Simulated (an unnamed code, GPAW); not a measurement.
# Cutoff, mesh and smearing for I/Ta(110), part 2 of 3

Aim: the settings at which the work function of I/Ta(110) stops moving.

GPAW 26.7.0 and the unnamed code; unnamed-code plane waves; slab in vacuum with a dipole correction, relaxation; PAW set soft_1 (the session's first sound run).

So far: Set-up; Relaxation.

## Step 2: Relaxation (continued)

The electrostatic potential energy of an electron (with the applied field's), less the Fermi level, planar mean oscillates, so the rows of the table below give means over windows of 2.5 Å about each position, cut where the curve ends. Its maxima inside the range that stand out by 2 % of the span (Å: eV): 1.3: 4.80, 9.2: -1.29, 11.5: -1.34, 13.8: -1.88, 16.3: -0.341. Its minima: 8.0: -18.3, 10.3: -18.1, 12.6: -18.0, 14.9: -18.2, 16.8: -1.04.

Table of electrostatic potential energy of an electron (with the applied field's), less the Fermi level, planar mean by z; means over each step:

```
z (Å)  electrostatic potential energy of an electron (with the applied field's), less the Fermi level, planar mean (eV)
  0.0                                                                                                              4.68
  2.5                                                                                                              4.80
  5.0                                                                                                              4.58
  7.5                                                                                                             -8.08
 10.0                                                                                                             -9.25
 12.5                                                                                                             -9.14
 15.0                                                                                                             -9.38
 17.5                                                                                                             0.486
 20.0                                                                                                              3.82
 22.5                                                                                                              3.85
 25.0                                                                                                              3.90
```

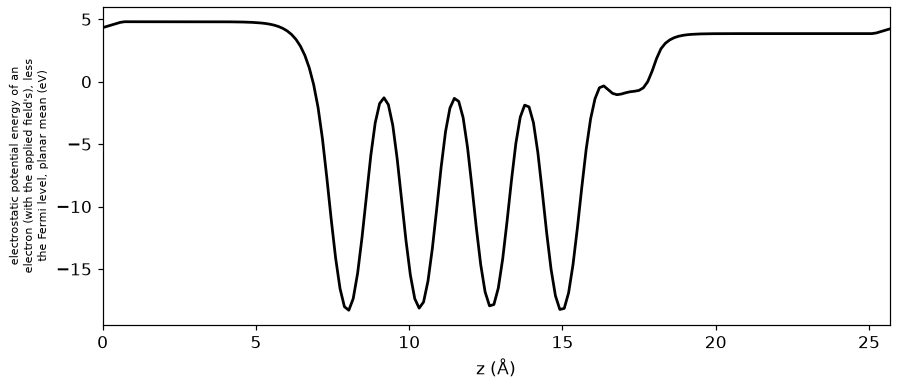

Electrostatic potential energy of an electron (with the applied field's), less the Fermi level, planar mean against z.

The valence density, planar mean oscillates, so the rows of the table below give means over windows of 2.29 Å about each position, cut where the curve ends. Its maxima inside the range that stand out by 2 % of the span (Å: e/Å³): 8.0: 1.25, 10.3: 1.24, 12.6: 1.23, 14.9: 1.25, 17.2: 0.510. Its minima: 9.2: 0.275, 11.5: 0.274, 13.8: 0.294, 16.3: 0.154.

Table of valence density, planar mean by z; means over each step:

```
z (Å)  valence density, planar mean (e/Å³)
 1.15                                    0
 3.44                               1.4e-4
 5.72                               0.0256
 8.02                                0.706
10.30                                0.727
12.59                                0.730
14.88                                0.719
17.18                                0.257
19.46                              0.00632
21.75                               7.1e-6
```

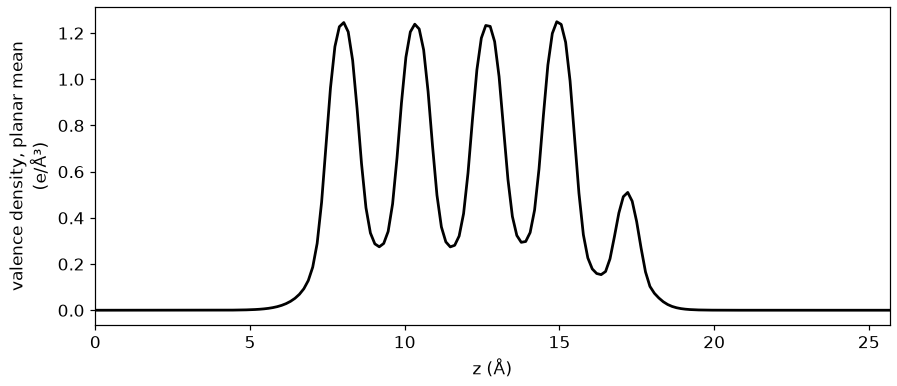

Valence density, planar mean, plotted against z.

The relaxation lowered the energy of the cell by 0.727 eV.

## Step 3: Plane waves, PBE

With the geometry fixed, the planar mean of the potential gives the vacuum level on each side.

This step: GPAW, PAW setups; slab in vacuum (GPAW 26.7.0).

Contents of run.py:

```python
import json
import numpy as np
from ase import Atoms
from gpaw import GPAW, PW

slab = Atoms(
    ['Ta', 'Ta', 'Ta', 'Ta', 'Ta', 'Ta', 'Ta', 'Ta', 'Ta', 'Ta', 'Ta', 'Ta', 'Ta', 'Ta', 'Ta', 'Ta', 'I'],
    positions=[
        [0.00000, 0.00000, 8.00000],
        [2.34052, 0.00000, 10.34052],
        [0.00000, 0.00000, 12.72407],
        [2.33569, -0.00000, 14.94288],
        [2.34052, 1.65500, 8.00000],
        [4.68105, 1.65500, 10.34052],
        [2.34052, 1.65500, 12.68420],
        [4.68105, 1.50013, 14.98359],
        [2.34052, -1.65500, 8.00000],
        [4.68105, -1.65500, 10.34052],
        [2.34052, -1.65500, 12.68420],
        [4.68105, -1.50013, 14.98359],
        [4.68105, 0.00000, 8.00000],
        [7.02157, 0.00000, 10.34052],
        [4.68105, 0.00000, 12.62232],
        [7.02640, -0.00000, 14.94288],
        [0.00000, 0.00000, 17.19561]],
    cell=[[4.68105, -3.31, 0.0], [4.68105, 3.31, 0.0], [0.0, 0.0, 25.81223]],
    pbc=[True, True, False])

slab.calc = GPAW(mode=PW(400), xc='PBE', kpts={'size': (6, 6, 1), 'gamma': True},
                 occupations={'name': 'fermi-dirac', 'width': 0.1}, nbands='160%',
                 convergence={'density': 1e-05}, maxiter=200,
                 poissonsolver={'dipolelayer': 'xy'},
                 symmetry={'tolerance': 1e-3}, txt='slab.txt')
result = {}
energy = slab.get_potential_energy()
fermi = slab.calc.get_fermi_level()
v = slab.calc.get_electrostatic_potential().mean((0, 1)) - fermi
n = slab.calc.get_pseudo_density().mean((0, 1))
L = slab.cell[2, 2]
z = np.arange(len(v)) * L / len(v)
low, high = slab.positions[:, 2].min(), slab.positions[:, 2].max()
below, above = np.interp([low - 5.8, high + 5.8], z, v)
slopes = [np.interp(x, z, np.gradient(v, z)) for x in (low - 5.8, high + 5.8)]
eps = np.array([[slab.calc.get_eigenvalues(k, s) for k in range(len(slab.calc.get_ibz_k_points()))]
                for s in range(slab.calc.get_number_of_spins())]) - fermi
top, bottom = eps[eps < 0].max(), eps[eps > 0].min()
dipole = slab.get_dipole_moment()[2]
print(f'energy {energy:.4f} eV, Fermi level {fermi:.4f} eV, dipole {dipole:.5f} e A')
print(f'potential 5.8 A off the faces, from the Fermi level: lower {below:.4f} eV, upper {above:.4f} eV')
print(f'slope of the potential there: lower {slopes[0]:.5f}, upper {slopes[1]:.5f} eV/A')
print(f'nearest levels on the mesh: {top:.4f} and {bottom:.4f} eV')
print('magnetic moment', round(slab.get_magnetic_moment(), 3))
result.update(energy=energy, fermi=fermi, dipole=dipole, below=below, above=above, slopes=slopes, edges=[top, bottom],
              z=z.tolist(), v=v.tolist(), n=n.tolist(), positions=slab.positions.tolist(),
              forces=slab.get_forces(apply_constraint=False).tolist(), moments=slab.get_magnetic_moments().tolist())
json.dump(result, open('result.json', 'w'))
```

Launch:

```console
$ OMP_NUM_THREADS=1 OPENBLAS_NUM_THREADS=1 python run.py
```

Numbers of over 12 decimals in the logs are rounded to 6 here.

The log of the run:

```text
energy -152.4763 eV, Fermi level 2.1201 eV, dipole 0.16298 e A
potential 5.8 A off the faces, from the Fermi level: lower 4.7976 eV, upper 3.8453 eV
slope of the potential there: lower -0.00020, upper 0.00004 eV/A
nearest levels on the mesh: -0.0036 and 0.0117 eV
magnetic moment 0.0
```

This step gave:

```yaml
dipole_along_the_normal: 0.1630 e·Å
levels_nearest_the_fermi_level_on_the_mesh: -0.003646, 0.01171 eV from the Fermi level
upper_work_function: 3.845 eV
lower_work_function: 4.798 eV
```

The electrostatic potential energy of an electron (without an applied field's), less the Fermi level, planar mean oscillates, so the rows of the table below give means over windows of 2.37 Å about each position, cut where the curve ends. Its maxima inside the range that stand out by 2 % of the span (Å: eV): 9.1: -1.30, 11.5: -1.30, 13.8: -1.88, 16.3: -0.112. Its minima: 8.0: -25.3, 10.3: -25.2, 12.7: -25.1, 14.9: -25.4, 17.2: -5.34.

Electrostatic potential energy of an electron (without an applied field's), less the Fermi level, planar mean against z; means over each step:

```
z (Å)  electrostatic potential energy of an electron (without an applied field's), less the Fermi level, planar mean (eV)
 1.19                                                                                                                4.76
 3.56                                                                                                                4.79
 5.93                                                                                                                3.22
 8.29                                                                                                               -11.8
10.67                                                                                                               -11.6
13.04                                                                                                               -11.8
15.41                                                                                                               -11.4
17.77                                                                                                              -0.302
20.14                                                                                                                3.83
22.52                                                                                                                3.85
24.89                                                                                                                3.87
```

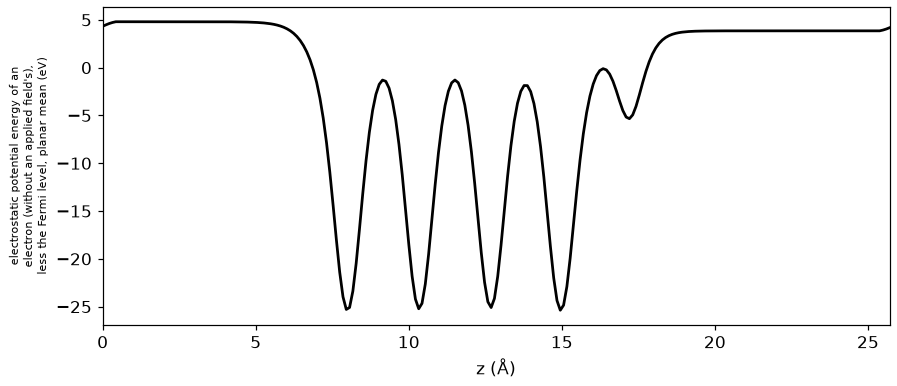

Electrostatic potential energy of an electron (without an applied field's), less the Fermi level, planar mean against z.

The pseudo valence density, planar mean oscillates, so the rows of the table below give means over windows of 2.37 Å about each position, cut where the curve ends. Its maxima inside the range that stand out by 2 % of the span (Å: e/Å³): 8.0: 1.51, 10.3: 1.50, 12.7: 1.50, 15.1: 1.47, 17.6: 0.124. Its minima: 9.2: 0.281, 11.6: 0.283, 13.8: 0.297, 17.2: 0.0655.

The pseudo valence density, planar mean by z; means over each step:

```
z (Å)  pseudo valence density, planar mean (e/Å³)
 1.19                                           0
 3.56                                      2.1e-4
 5.93                                      0.0433
 8.29                                       0.704
10.67                                       0.713
13.04                                       0.721
15.41                                       0.666
17.77                                      0.0788
20.14                                      9.4e-4
22.52                                           0
```

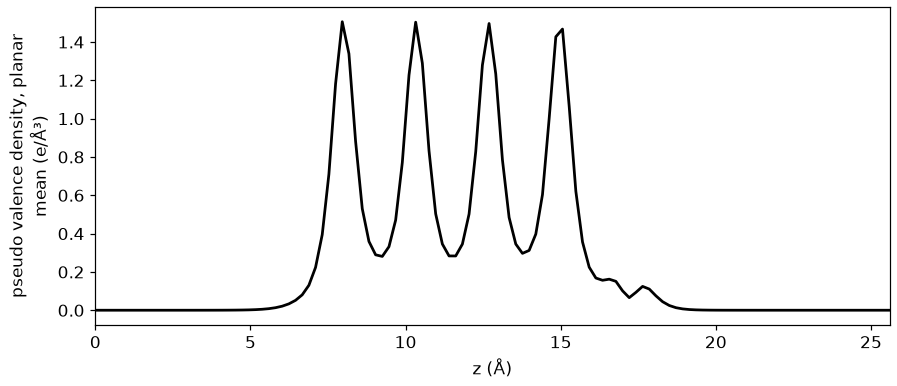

Pseudo valence density, planar mean, plotted against z.

Force by atom:

```
atom  x (eV/Å)  y (eV/Å)  z (eV/Å)   size
 Ta1     0.000     0.000     0.421  0.421
 Ta2     0.005     0.000    -0.331  0.331
 Ta3     0.000     0.000     0.005  0.005
 Ta4    -0.003     0.000     0.010  0.011
 Ta5     0.000     0.000     0.367  0.367
 Ta6     0.000     0.083    -0.448  0.456
 Ta7     0.000     0.000    -0.011  0.011
 Ta8     0.000    -0.006    -0.010  0.012
 Ta9     0.000     0.000     0.367  0.367
Ta10     0.000    -0.083    -0.448  0.456
Ta11     0.000     0.000    -0.011  0.011
Ta12     0.000     0.006    -0.010  0.012
Ta13     0.000     0.000     0.349  0.349
Ta14    -0.005     0.000    -0.331  0.331
Ta15     0.000     0.000     0.004  0.004
Ta16     0.003     0.000     0.010  0.011
 I17     0.000     0.000     0.062  0.062
```

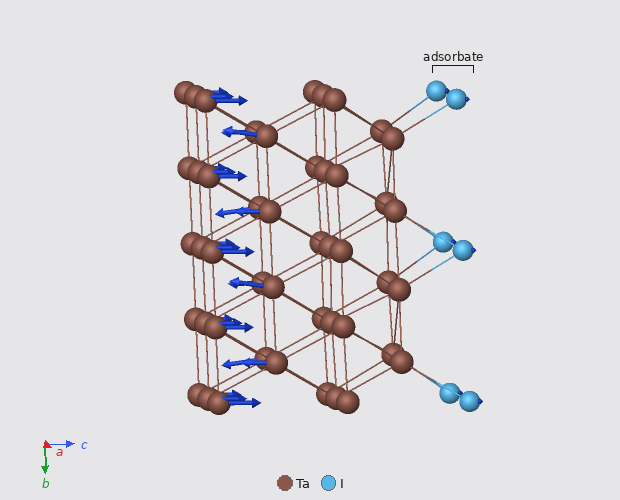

Force as arrows, the longest 0.456 eV/Å. 1×2×1 cells are drawn. Some periodic images of atoms are drawn too.

The potential is flat to 2.0e-4 eV/Å where it is read, so the vacuum is wide enough. The geometry is the other program's minimum; here the largest force on a free atom is 0.062 eV/Å.

## Step 4: Cutoff 200

The cutoff limits how sharply the smooth valence waves can vary, which tells mostly near the atoms.

run.py: that of step 3 with these lines changed.

```diff
@@ -28,3 +28,3 @@
 
-slab.calc = GPAW(mode=PW(400), xc='PBE', kpts={'size': (6, 6, 1), 'gamma': True},
+slab.calc = GPAW(mode=PW(200), xc='PBE', kpts={'size': (6, 6, 1), 'gamma': True},
                  occupations={'name': 'fermi-dirac', 'width': 0.1}, nbands='160%',
```

The log of the run:

```text
energy -146.0974 eV, Fermi level 2.1316 eV, dipole 0.16519 e A
potential 5.8 A off the faces, from the Fermi level: lower 4.8086 eV, upper 3.8495 eV
slope of the potential there: lower -0.00020, upper 0.00101 eV/A
nearest levels on the mesh: -0.0015 and 0.0096 eV
magnetic moment 0.0
```

The run finished. A setting was moved off its sound value on purpose, so it serves as a test and not as the result.

The fault put into the input: a cutoff under that of the base run: the energy of the cell lies 6.4 eV from the base value (ecut = 200).

Side by side:

```
                     quantity  this run  sound run  difference
dipole along the normal (e·Å)   0.16519    0.16298     0.00222
     upper work function (eV)    3.8495     3.8453     0.00423
     lower work function (eV)    4.8086     4.7976      0.0110
```

## Step 5: Cutoff 300

The cutoff limits how sharply the smooth valence waves can vary, which tells mostly near the atoms.

run.py: that of step 4 with these lines changed.

```diff
@@ -28,3 +28,3 @@
 
-slab.calc = GPAW(mode=PW(200), xc='PBE', kpts={'size': (6, 6, 1), 'gamma': True},
+slab.calc = GPAW(mode=PW(300), xc='PBE', kpts={'size': (6, 6, 1), 'gamma': True},
                  occupations={'name': 'fermi-dirac', 'width': 0.1}, nbands='160%',
```

The log of the run:

```text
energy -151.5055 eV, Fermi level 2.1224 eV, dipole 0.16353 e A
potential 5.8 A off the faces, from the Fermi level: lower 4.8016 eV, upper 3.8459 eV
slope of the potential there: lower -0.00026, upper 0.00014 eV/A
nearest levels on the mesh: -0.0033 and 0.0122 eV
magnetic moment 0.0
```

The run finished. A setting was moved off its sound value on purpose, so it serves as a test and not as the result.

The fault put into the input: a cutoff under that of the base run: the energy of the cell lies 0.97 eV from the base value (ecut = 300).

Side by side:

```
                     quantity  this run  sound run  difference
dipole along the normal (e·Å)   0.16353    0.16298      5.6e-4
     upper work function (eV)    3.8459     3.8453      5.5e-4
     lower work function (eV)    4.8016     4.7976     0.00395
```

## Step 6: Cutoff 700: ecut = 700

The cutoff limits how sharply the smooth valence waves can vary, which tells mostly near the atoms.

run.py: that of step 5 with these lines changed.

```diff
@@ -28,3 +28,3 @@
 
-slab.calc = GPAW(mode=PW(300), xc='PBE', kpts={'size': (6, 6, 1), 'gamma': True},
+slab.calc = GPAW(mode=PW(700), xc='PBE', kpts={'size': (6, 6, 1), 'gamma': True},
                  occupations={'name': 'fermi-dirac', 'width': 0.1}, nbands='160%',
```

The log of the run:

```text
energy -152.6221 eV, Fermi level 2.1200 eV, dipole 0.16295 e A
potential 5.8 A off the faces, from the Fermi level: lower 4.7978 eV, upper 3.8453 eV
slope of the potential there: lower -0.00020, upper 0.00000 eV/A
nearest levels on the mesh: -0.0036 and 0.0117 eV
magnetic moment 0.0
```

This step gave:

```yaml
levels_nearest_the_fermi_level_on_the_mesh: -0.003624, 0.01173 eV from the Fermi level
```

The electrostatic potential energy of an electron (without an applied field's), less the Fermi level, planar mean oscillates, so the rows of the table below give means over windows of 2.34 Å about each position, cut where the curve ends. Its maxima inside the range that stand out by 2 % of the span (Å: eV): 9.2: -1.30, 11.5: -1.31, 13.8: -1.82, 16.4: -0.113. Its minima: 8.0: -25.4, 10.3: -25.2, 12.7: -25.1, 15.0: -25.3, 17.2: -5.36.

Electrostatic potential energy of an electron (without an applied field's), less the Fermi level, planar mean against z; means over each step:

```
z (Å)  electrostatic potential energy of an electron (without an applied field's), less the Fermi level, planar mean (eV)
 1.17                                                                                                                4.76
 3.51                                                                                                                4.79
 5.85                                                                                                                3.49
 8.19                                                                                                               -11.9
10.53                                                                                                               -11.8
12.87                                                                                                               -11.8
15.21                                                                                                               -11.9
17.55                                                                                                              -0.716
19.89                                                                                                                3.81
22.23                                                                                                                3.85
24.57                                                                                                                3.87
```

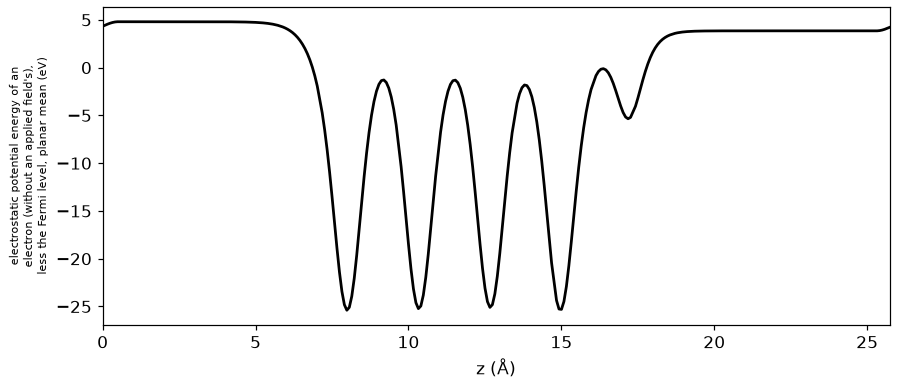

Electrostatic potential energy of an electron (without an applied field's), less the Fermi level, planar mean, plotted against z.

The pseudo valence density, planar mean oscillates, so the rows of the table below give means over windows of 2.26 Å about each position, cut where the curve ends. Its maxima inside the range that stand out by 2 % of the span (Å: e/Å³): 8.1: 1.48, 10.3: 1.50, 12.7: 1.47, 15.0: 1.51, 17.7: 0.122. Its minima: 9.2: 0.278, 11.5: 0.278, 13.9: 0.297, 17.3: 0.0673.

The pseudo valence density, planar mean by z; means over each step:

```
z (Å)  pseudo valence density, planar mean (e/Å³)
 3.39                                      1.3e-4
 5.65                                      0.0215
 7.91                                       0.704
10.17                                       0.732
12.43                                       0.733
14.69                                       0.733
16.95                                       0.133
19.21                                      0.0123
21.47                                      1.6e-5
```

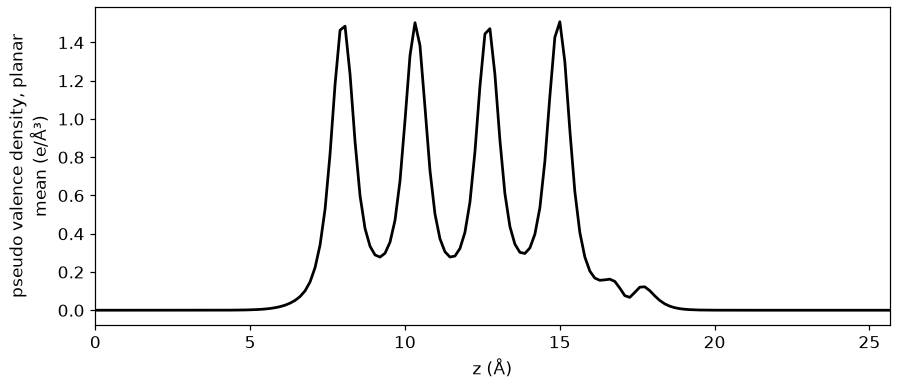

Pseudo valence density, planar mean, plotted against z.

Force by atom:

```
atom  x (eV/Å)  y (eV/Å)  z (eV/Å)   size
 Ta1     0.000     0.000     0.420  0.420
 Ta2     0.005     0.000    -0.330  0.330
 Ta3     0.000     0.000     0.005  0.005
 Ta4    -0.003     0.000     0.010  0.010
 Ta5     0.000     0.000     0.367  0.367
 Ta6     0.000     0.083    -0.448  0.456
 Ta7     0.000     0.000    -0.011  0.011
 Ta8     0.000    -0.006    -0.010  0.012
 Ta9     0.000     0.000     0.367  0.367
Ta10     0.000    -0.083    -0.448  0.456
Ta11     0.000     0.000    -0.011  0.011
Ta12     0.000     0.006    -0.010  0.012
Ta13     0.000     0.000     0.349  0.349
Ta14    -0.005     0.000    -0.330  0.330
Ta15     0.000     0.000     0.004  0.004
Ta16     0.003     0.000     0.010  0.010
 I17     0.000     0.000     0.061  0.061
```

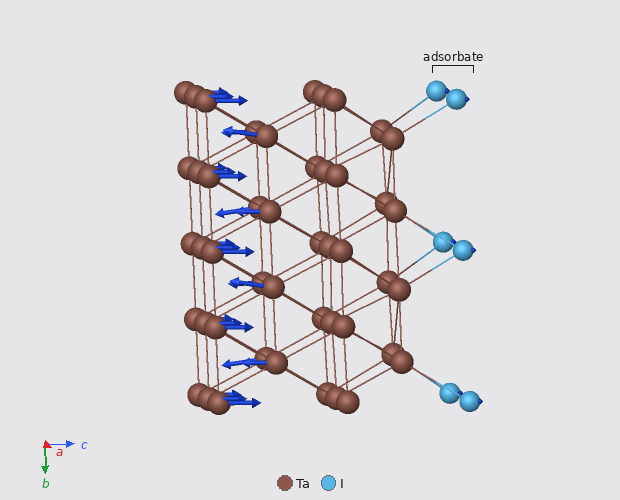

Force as arrows, the longest 0.456 eV/Å. 1×2×1 cells are drawn. Some periodic images of atoms are drawn too.

The upper face's work function is 3.845 eV, against 3.845 eV in the first plane-wave PBE run at this geometry.

## Step 7: K mesh 2×2

The mesh in the plane samples the bands: a metal's Fermi level needs it dense, and band edges must lie on it.

run.py: that of step 6 with these lines changed.

```diff
@@ -28,3 +28,3 @@
 
-slab.calc = GPAW(mode=PW(700), xc='PBE', kpts={'size': (6, 6, 1), 'gamma': True},
+slab.calc = GPAW(mode=PW(400), xc='PBE', kpts={'size': (2, 2, 1), 'gamma': True},
                  occupations={'name': 'fermi-dirac', 'width': 0.1}, nbands='160%',
```

The log of the run:

```text
energy -152.2430 eV, Fermi level 2.1293 eV, dipole 0.18504 e A
potential 5.8 A off the faces, from the Fermi level: lower 4.8712 eV, upper 3.7900 eV
slope of the potential there: lower -0.00018, upper 0.00004 eV/A
nearest levels on the mesh: -0.0864 and 0.0654 eV
magnetic moment 0.0
```

The run finished with changed settings (kpts = [2, 2]); it serves as a test.

The two runs compared:

```
                     quantity  this run  sound run  difference
dipole along the normal (e·Å)   0.18504    0.16298      0.0221
     upper work function (eV)    3.7900     3.8453     -0.0553
     lower work function (eV)    4.8712     4.7976      0.0736
```

One result that differs is the dipole along the normal, 0.185 e·Å against 0.163 e·Å.

[end of part 2 of 3]

[Logs are printed without paths, hosts, clocks, repeated set-up lines and the standing remarks that a program may print on its own settings, such as how far it seeks lower states.]

[Hosts, paths, dates, database ids (printed as entryN), source tags and the programs' standing remarks are cut or masked in the printed files.]
